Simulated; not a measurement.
System: ZrSi₃O₈, space group Pmm2 (No. 25) (cell built by us, not taken from a database).

Starting cell:
```
Zr Si O
1.0
     3.51714    0.00000    0.00000
     0.00000    5.77595    0.00000
     0.00000    0.00000    5.73504
Zr Si O
1 3 8
Cartesian
  1.7586 0.0000 3.0064
  0.0000 4.3127 -0.3520
  1.7586 2.8880 3.3483
  0.0000 1.4633 -0.3520
  1.7586 4.0733 2.1997
  0.0000 0.0000 0.6215
  0.0000 0.0000 4.0272
  1.7586 4.2338 4.8176
  1.7586 1.7026 2.1997
  0.0000 2.8880 0.5131
  0.0000 2.8880 3.8280
  1.7586 1.5421 4.8176
```

Method: perturbation theory at the zone centre of a relaxed insulator, optical modes (intensities summed over a level), dielectric tensors and Born charges, a negative frequency is imaginary, spin-unpolarised plane waves. Level: PBEsol.

- periodic directions: 3
- potentials: PAW
- wave cutoff: 420 eV
- k mesh: 6×4×4

What does the calculation give for the infrared spectrum of the zone-centre phonons?

One mode is imaginary, the softest at 56.0i cm⁻¹, so the structure is dynamically unstable. The strongest infrared line is at 499.1 cm⁻¹, followed by 581.2 (76 % of it), 730.9 (56 % of it) and 856.3 (42 % of it).

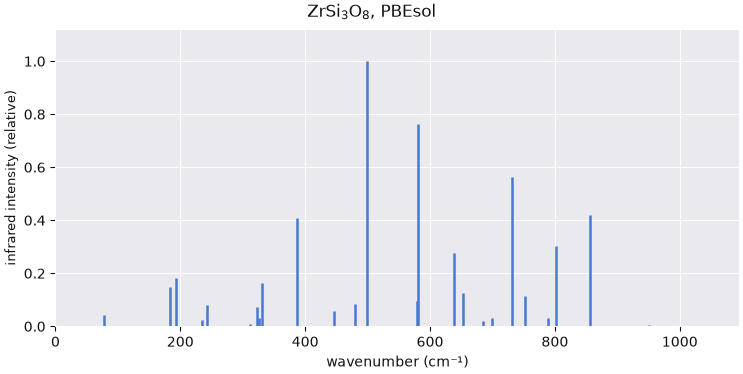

The spectrum is scaled to its strongest line. These are zero-field (TO) frequencies; inactive modes don't show. Modes with imaginary frequency are left out of the spectrum.

Caveats: empty bands loosely converged; reference bands not vouched for.

Timing: the PBEsol phonon run behind this took 45 s of wall time on one NVIDIA H100 GPU, with 2 threads of AMD EPYC 7R13 (Zen 3). The host was shared, so the time is rough. The program was a development build.
